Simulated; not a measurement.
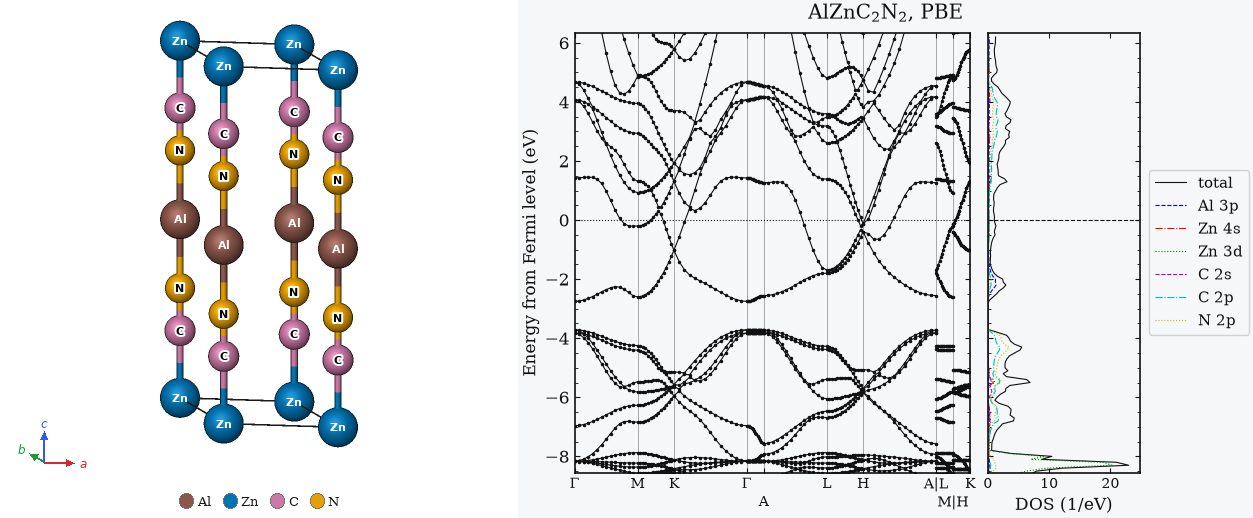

Band structure and density of states, beside the structure. Energies are counted from the Fermi level. The partial curves are projected on Löwdin-orthogonalised atomic shells.

The material is AlZnC2N2, space group P6/mmm (No. 191), 6 atoms in the cell.

DFT PBE, scalar-relativistic, plane waves, PAW, no spin polarisation, 12×12×4 k mesh, 420 eV cutoff.

### Metal, semiconductor or insulator?

A metal: 3 bands cross the Fermi level along this path.

The structure is an invented one, so it need not be a known or stable phase. The electron count is odd and the run has no spin polarisation, so a magnetic state may lie lower.

Run time: the PBE single point behind this (6 atoms in its input) took 91 s on one thread of AMD EPYC 7B13 (Zen 3), with a peak memory of 0.54 GiB. The host was shared, and the program was a development build.
